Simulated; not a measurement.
## GdSn$_{3}$: density-of-states calculation (part 1 of 2)

System: GdSn$_{3}$ (Pm-3m, 4 atoms in the cell).
Method: DFT PBE+U by linear response, scalar-relativistic, plane waves, PAW, spin-polarised.

It belongs to a series of runs on one base structure; here: U by linear-response. Figures and captions count atoms from 1; the log counts them from 0 in places.

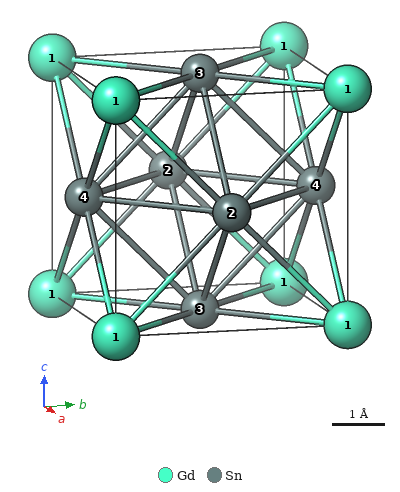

**Figure 1.** The structure as given in the input (ball-and-stick view of the cell of the calculation, seen slightly off an axis; atoms are numbered from 1 in the order of the input). Near neighbours in the crystal (not all of them lie inside the picture): Gd has 12 Sn at 3.30 Å; Sn has 4 Gd at 3.30 Å and 8 Sn at 3.30 Å.

## The input
```yaml
crystal:
  lattice:
    - [4.6700005655, 0.0, 0.0]
    - [0.0, 4.6700005655, 0.0]
    - [0.0, 0.0, 4.6700005655]
  atoms:
    - { symbol: Gd, position: [0.0, 0.0, 0.0], spin: 7.0 }
    - { symbol: Sn, position: [0.0, 0.5, 0.5] }
    - { symbol: Sn, position: [0.5, 0.5, 0.0] }
    - { symbol: Sn, position: [0.5, 0.0, 0.5] }
basis:
  ecutwfc: 420
  ecutrho_ratio: 4
kpoints:
  mp_grid: { grid: [6, 6, 6] }
hamiltonian:
  xc: pbe
  hubbard:
    sites: [{ species: Gd, l: f, u_eff: linear-response }]
    lr: { qmesh: [2, 2, 2] }
scf:
  occupations: { method: gaussian, width: 0.05 }
output:
  forces: true
  stress: true
  eigenvalues: true
  populations: true
  hubbard: { sites: [{ species: Gd, l: f }] }
  dos: { projected: true, de: 0.02 }
  write_density: true
  write_potential: true
  elf: true
  volumetric_format: npy
magnetization:
  spin_polarized: true
```

Launched with:
```bash
dft run input.yaml --threads 4 --pin off --max-ram 6144MiB --backend cpu --events-out ev --progress --plain --runs-dir out
```

## The program's output
```
Warning: output.stress: scf.convergence.dr2_threshold = 1e-7 eV (the SCF's general default) is looser than the 4e-10 eV advised for a printed stress (1e-10 eV for each atom of the cell: 4). What an SCF threshold leaves in a stress goes as its square root, and in the free energy as the threshold itself, and one threshold admits the most on a small cell: of the crystals measured, under no hybrid functional and no lock of the moments, on runs that ended without the residual-converged pass, on stresses that held no estimate of that error, the worst erred by over 100 MPa in a component at 1e-7 eV an atom and by under 5 at 1e-10. Set scf.convergence.dr2_threshold to 4e-10 eV or tighter. The threshold is an SCF's pass mark: one that does not reach it within its budget of iterations ends unconverged, or closes short of it on a stop that the run arms, and scf.convergence.dr2_threshold's page says what that costs each kind of run
Gd: projections on atomic orbitals take those of the free atom [Kr 4d10] 4f7 5s2 5p6 5d1 6s2, of charge +0.00 (hamiltonian.pseudopotentials.projection_atoms); the dataset's partial waves leave at most 2.5e-4 of an orbital's norm unspanned inside its sphere
Sn: projections on atomic orbitals take those of the free atom [Kr] 4d10 5s2 5p2, of charge +0.00 (hamiltonian.pseudopotentials.projection_atoms); the dataset's partial waves leave at most 5.0e-6 of an orbital's norm unspanned inside its sphere
Engine: dft, x86_64-unknown-linux-gnu
Pseudopotentials: kind: paw
Pseudopotential: Gd, paw, valence charge 18, recommended cutoff 420 eV (normal), Gd.paw
Pseudopotential: Sn, paw, valence charge 14, recommended cutoff 420 eV (normal), Sn.paw
Functional definition: PBE
  parameter kappa = 0.804
  parameter beta = 0.06672455060314922
  exchange = pbe_x(kappa = kappa, mu = beta*pi^2/3)
  correlation = pbe_c(beta = beta)
davidson cushion auto → off  (block headroom 7 ≥ Hubbard manifold empty extent 4; pin scf.eigensolver.cushion to override)
LR-U cycle 1: input U_eff = [0.000] eV
Crystal: 4 atoms, lattice volume = 101.848 Å³
Basis set: ecut = 420 eV, 1935 PW (Γ), exchange–correlation on 64×64×64 points (8 copies of the dense FFT grid, shifted against one another)
Bands: 41, of which v1, the nominal top of the filled ones, is band 30 counted from 1 (29 counted from 0)
Symmetry: 48 space group operations
Space group: Pm-3m (ITA 221), of the structure as read, at distance tolerance 4.7e-5 Å
Magnetic group: BNS 221.92 (UNI 1594), of the structure as read, at distance tolerance 4.7e-5 Å
k-points: 20 of 216
Non-local potential: Gd, projectors of the file, l = 0: 3, l = 1: 2, l = 2: 2, l = 3: 3
Non-local potential: Sn, projectors of the file, l = 0: 2, l = 1: 2, l = 2: 2, l = 3: 2
PAW form: soft (Blöchl's): semilocal exchange-correlation on the pseudo side does not see the compensation charge
PAW one-centre angular grid: Gd, 590 points (default); XC on 64 Gauss nodes
PAW one-centre angular grid: Sn, 590 points (default); XC on 64 Gauss nodes
Initial density: superposition of atomic densities (chi_scale 0.1, normalization cell, long waves kept (reshape's long-wave potential 0.00 eV rms))
Starting moments: Σ|m| = 7 μB on 1 of 4 sites
Initial wavefunctions: pseudopotential atomic-orbital guess
Functional: x = pbe(κ = 0.804, μ = 0.2195149727645171), c = pbe(β = 0.06672455060314922)
SCF iter   1: F=—  HF=-27407.420159 eV  |F-HF|=—  |Δ(HF+E_count)|=         —  Δρ=1.39e-1 (↑1.39e-1 ↓1.32e-1)  dr2=8.65e1  dr2_m=2.75e0  M=4.305 μB ∫|m|=4.401 μB  β_m=0.30  ethr=1.00e-1  ⟨swp⟩=5.0  Hψ=4245  notcnv=0
preconditioner: auto → Kerker (q_TF=auto, 2.498 Å⁻¹)  [metal: Δε(μ)=0.001 eV  Ē_g=15.791 eV  σ=0.050 eV  W_gap=0.01  n_scr=26 (ndim 8)  ℏωp=28.0 eV  f_vac=0.000  D(μ)=39.01/eV (n_scr^D=1020)]
spin=Collinear: Kerker preconditioning applied to the charge; magnetization (m = ρ↑ − ρ↓) channel mixes plain (no charge-response kernel on spin).
SCF iter   2: F=—  HF=-27428.864876 eV  |F-HF|=—  |Δ(HF+E_count)|=    2.14e1  Δρ=4.84e-1 (↑4.84e-1 ↓1.97e-1)  dr2=4.64e2  dr2_m=2.11e1  M=1.947 μB ∫|m|=2.014 μB  β_m=0.30  ethr=1.00e-1  ⟨swp⟩=5.5  Hψ=4188  notcnv=0
iter 3 solved again at ethr=3.55e-3 eV; its pass at ethr=1.00e-1 eV (dr2=2.13e0 eV) is discarded
SCF iter   3: F=—  HF=-27404.415855 eV  |F-HF|=—  |Δ(HF+E_count)|=    2.44e1  Δρ=1.60e-1 (↑1.60e-1 ↓1.51e-1)  dr2=2.32e0  dr2_m=2.24e1  M=6.374 μB ∫|m|=6.554 μB  β_m=1.00  ethr=3.55e-3  ⟨swp⟩=4.5  Hψ=7801  notcnv=0  defer=1
SCF iter   4: F=—  HF=-27401.966946 eV  |F-HF|=—  |Δ(HF+E_count)|=    2.45e0  Δρ=1.06e-1 (↑3.78e-2 ↓1.06e-1)  dr2=2.51e1  dr2_m=1.18e0  M=4.909 μB ∫|m|=5.244 μB  β_m=0.30  ethr=3.55e-3  ⟨swp⟩=4.2  Hψ=4229  notcnv=0  defer=3
SCF iter   5: F=—  HF=-27404.520847 eV  |F-HF|=—  |Δ(HF+E_count)|=    2.55e0  Δρ=8.48e-2 (↑4.04e-2 ↓8.48e-2)  dr2=2.70e0  dr2_m=3.64e0  M=6.884 μB ∫|m|=7.070 μB  β_m=1.00  ethr=3.55e-3  ⟨swp⟩=5.1  Hψ=4563  notcnv=0  defer=2
SCF iter   6: F=—  HF=-27403.945108 eV  |F-HF|=—  |Δ(HF+E_count)|=   5.76e-1  Δρ=2.49e-2 (↑1.77e-2 ↓2.49e-2)  dr2=2.16e0  dr2_m=1.28e-2  M=6.940 μB ∫|m|=7.120 μB  β_m=1.00  ethr=3.55e-3  ⟨swp⟩=2.6  Hψ=3306  notcnv=0  defer=4
SCF iter   7: F=—  HF=-27405.420828 eV  |F-HF|=—  |Δ(HF+E_count)|=    1.48e0  Δρ=1.91e-2 (↑1.79e-2 ↓1.91e-2)  dr2=1.69e0  dr2_m=4.08e-4  M=6.968 μB ∫|m|=7.135 μB  β_m=0.30  ethr=3.55e-3  ⟨swp⟩=2.0  Hψ=3282  notcnv=0  defer=1
Mixer restart at iter 7: flushing history
spin-set hold released at iteration 7 (site moments contracting): the magnetisation degrees of freedom join the quasi-Newton model from the next iteration; the mixer history was flushed
SCF iter   8: F=—  HF=-27405.996770 eV  |F-HF|=—  |Δ(HF+E_count)|=   5.76e-1  Δρ=5.69e-3 (↑5.69e-3 ↓1.84e-3)  dr2=9.78e-2  dr2_m=5.82e-3  M=6.868 μB ∫|m|=7.000 μB  β_m=0.53  ethr=2.81e-3  ⟨swp⟩=4.0  Hψ=3934  notcnv=0  defer=2
SCF iter   9: F=—  HF=-27407.050608 eV  |F-HF|=—  |Δ(HF+E_count)|=    1.05e0  Δρ=1.84e-2 (↑1.33e-2 ↓1.84e-2)  dr2=1.10e0  dr2_m=8.85e-3  M=6.999 μB ∫|m|=7.142 μB  β_m=0.46  ethr=1.63e-4  ⟨swp⟩=5.6  Hψ=5110  notcnv=0  defer=3
SCF iter  10: F=—  HF=-27406.744861 eV  |F-HF|=—  |Δ(HF+E_count)|=   3.06e-1  Δρ=5.53e-3 (↑1.80e-3 ↓5.53e-3)  dr2=6.76e-2  dr2_m=3.46e-3  M=6.925 μB ∫|m|=7.077 μB  β_m=0.42  ethr=1.63e-4  ⟨swp⟩=5.1  Hψ=5039  notcnv=0
SCF iter  11: F=—  HF=-27406.734184 eV  |F-HF|=—  |Δ(HF+E_count)|=   1.07e-2  Δρ=1.86e-3 (↑1.09e-3 ↓1.86e-3)  dr2=1.21e-2  dr2_m=2.29e-4  M=6.910 μB ∫|m|=7.047 μB  β_m=0.65  ethr=1.13e-4  ⟨swp⟩=2.5  Hψ=3173  notcnv=0
SCF iter  12: F=—  HF=-27406.733510 eV  |F-HF|=—  |Δ(HF+E_count)|=   6.74e-4  Δρ=1.12e-3 (↑3.49e-4 ↓1.12e-3)  dr2=1.55e-3  dr2_m=1.63e-4  M=6.891 μB ∫|m|=7.020 μB  β_m=0.77  ethr=2.02e-5  ⟨swp⟩=4.2  Hψ=3953  notcnv=0
SCF iter  13: F=—  HF=-27406.733965 eV  |F-HF|=—  |Δ(HF+E_count)|=   4.55e-4  Δρ=9.05e-4 (↑1.47e-4 ↓9.05e-4)  dr2=9.47e-4  dr2_m=1.56e-4  M=6.891 μB ∫|m|=7.020 μB  β_m=0.89  ethr=2.58e-6  ⟨swp⟩=3.6  Hψ=3386  notcnv=0
SCF iter  14: F=—  HF=-27406.733962 eV  |F-HF|=—  |Δ(HF+E_count)|=   2.84e-6  Δρ=3.06e-4 (↑7.20e-5 ↓3.06e-4)  dr2=6.62e-5  dr2_m=3.08e-5  M=6.893 μB ∫|m|=7.023 μB  β_m=0.85  ethr=1.58e-6  ⟨swp⟩=3.0  Hψ=2892  notcnv=0
SCF iter  15: F=—  HF=-27406.733965 eV  |F-HF|=—  |Δ(HF+E_count)|=   3.51e-6  Δρ=1.04e-4 (↑1.04e-4 ↓3.93e-5)  dr2=2.30e-5  dr2_m=1.33e-6  M=6.896 μB ∫|m|=7.025 μB  β_m=0.91  ethr=1.10e-7  ⟨swp⟩=4.5  Hψ=3694  notcnv=0
SCF iter  16: F=—  HF=-27406.733963 eV  |F-HF|=—  |Δ(HF+E_count)|=   1.91e-6  Δρ=4.69e-5 (↑4.69e-5 ↓7.59e-6)  dr2=2.14e-6  dr2_m=6.13e-7  M=6.895 μB ∫|m|=7.024 μB  β_m=0.96  ethr=3.84e-8  ⟨swp⟩=2.5  Hψ=2876  notcnv=0
SCF iter  17: F=—  HF=-27406.733964 eV  |F-HF|=—  |Δ(HF+E_count)|=   4.17e-7  Δρ=3.56e-5 (↑4.52e-6 ↓3.56e-5)  dr2=1.62e-6  dr2_m=3.39e-7  M=6.895 μB ∫|m|=7.024 μB  β_m=0.98  ethr=3.56e-9  ⟨swp⟩=4.6  Hψ=3854  notcnv=0
SCF iter  18: F=—  HF=-27406.733964 eV  |F-HF|=—  |Δ(HF+E_count)|=   1.89e-7  Δρ=3.05e-6 (↑1.68e-6 ↓3.05e-6)  dr2=2.43e-8  dr2_m=8.82e-10  M=6.895 μB ∫|m|=7.024 μB  β_m=0.96  ethr=2.69e-9  ⟨swp⟩=2.0  Hψ=2849  notcnv=0
SCF iter  19: F=—  HF=-27406.733964 eV  |F-HF|=—  |Δ(HF+E_count)|=   2.29e-8  Δρ=1.48e-6 (↑1.48e-6 ↓8.75e-7)  dr2=3.70e-9  dr2_m=8.82e-10  M=6.895 μB ∫|m|=7.024 μB  β_m=0.98  ethr=4.05e-11  ⟨swp⟩=5.1  Hψ=5105  notcnv=0
SCF iter  20: F=—  HF=-27406.733964 eV  |F-HF|=—  |Δ(HF+E_count)|=  2.04e-10  Δρ=5.58e-7 (↑5.58e-7 ↓3.06e-7)  dr2=1.15e-9  dr2_m=3.76e-11  M=6.895 μB ∫|m|=7.024 μB  β_m=0.99  ethr=6.16e-12  ⟨swp⟩=2.0  Hψ=2850  notcnv=0
SCF iter  21: F=—  HF=-27406.733964 eV  |F-HF|=—  |Δ(HF+E_count)|=  9.46e-11  Δρ=2.31e-7 (↑2.31e-7 ↓1.49e-7)  dr2=1.67e-10  dr2_m=4.19e-12  M=6.895 μB ∫|m|=7.024 μB  β_m=0.99  ethr=1.92e-12  ⟨swp⟩=3.7  Hψ=3011  notcnv=0
SCF iter  22: F=-27406.733964 eV  HF=-27406.733964 eV  |F-HF|=2.18e-11  |Δ(HF+E_count)|=  7.28e-12  Δρ=3.66e-8 (↑1.79e-8 ↓3.66e-8)  dr2=2.38e-12  dr2_m=1.64e-13  M=6.895 μB ∫|m|=7.024 μB  ethr=1.00e-12  ⟨swp⟩=2.4  Hψ=2867  notcnv=0
SCF 1 converged in 22 iterations: F = -27406.733964 eV  dr2 = 2.38e-12
  greatest PAW one-centre occupation: 0.999 electrons in one spin orbital (limit 2), on the Gd atom at site 0 (counted from 0), in its partial waves of l = 0
LR-U reference ψ shed before the perturbed-orbit SCFs — 0.05 GiB of wavefunction and exchange-operator storage released
NSCF: frozen V_eff on 20 k-points
NSCF: frozen V_eff on 80 k-points
DFPT response loops at q = (0, 0, -0.5) (fractional): preconditioner auto → Kerker (q_TF=auto, 2.498 Å⁻¹) (partly filled bands, converged f_vac=0.000); β = 1.00, the filter's whole step (`scf.mixing.beta` (0.30) is not read by the response loops under this deck's `scf.mixing.preconditioner`; to damp them name `kerker` or `kerker_dos`, under which they read `scf.mixing.beta`, and type it under 1.00, their step now; both keys bind the ground state too); Broyden in place of MSR1
NSCF: frozen V_eff on 80 k-points
DFPT response loops at q = (0, -0.5, -0.5) (fractional): mixed as the last ones told, above
NSCF: frozen V_eff on 20 k-points
DFPT response loops at q = (0, 0, 0) (fractional): mixed as the last ones told, above
NSCF: frozen V_eff on 40 k-points
DFPT response loops at q = (-0.5, -0.5, -0.5) (fractional): mixed as the last ones told, above
LR-U cycle 1: largest |computed − input| of the U and V asked for = 5.3078 eV
LR-U result after 1 cycle(s), on the 2×2×2 q mesh at shift [0, 0, 0]:
  orbit [0]: n₀ = 7.2052, χ₀ = -0.4147 eV⁻¹, χ = -0.1294 eV⁻¹, U = 5.308 eV (written back: yes)
  q = [0.0000, 0.0000, 0.0000], weight 0.1250: sites [0] shifted on 20 pairs of k-points with 41 bands, 7 passes, the loops' stops and last bands leave some 3.9e-5 eV⁻¹ in χ
  q = [0.0000, 0.0000, -0.5000], weight 0.3750: sites [0] shifted on 40 pairs of k-points with 41 bands, 8 passes, the loops' stops and last bands leave some 4.2e-5 eV⁻¹ in χ
  q = [0.0000, -0.5000, -0.5000], weight 0.3750: sites [0] shifted on 40 pairs of k-points with 41 bands, 7 passes, the loops' stops and last bands leave some 4.6e-5 eV⁻¹ in χ
  q = [-0.5000, -0.5000, -0.5000], weight 0.1250: sites [0] shifted on 20 pairs of k-points with 41 bands, 8 passes, the loops' stops and last bands leave some 4.6e-5 eV⁻¹ in χ
```

Cost: the run behind this (4 atoms in its input) needed 26 s of wall time on 4 threads of AMD EPYC 9R45 (Zen 5). The host was shared with other jobs. The program was a development build.
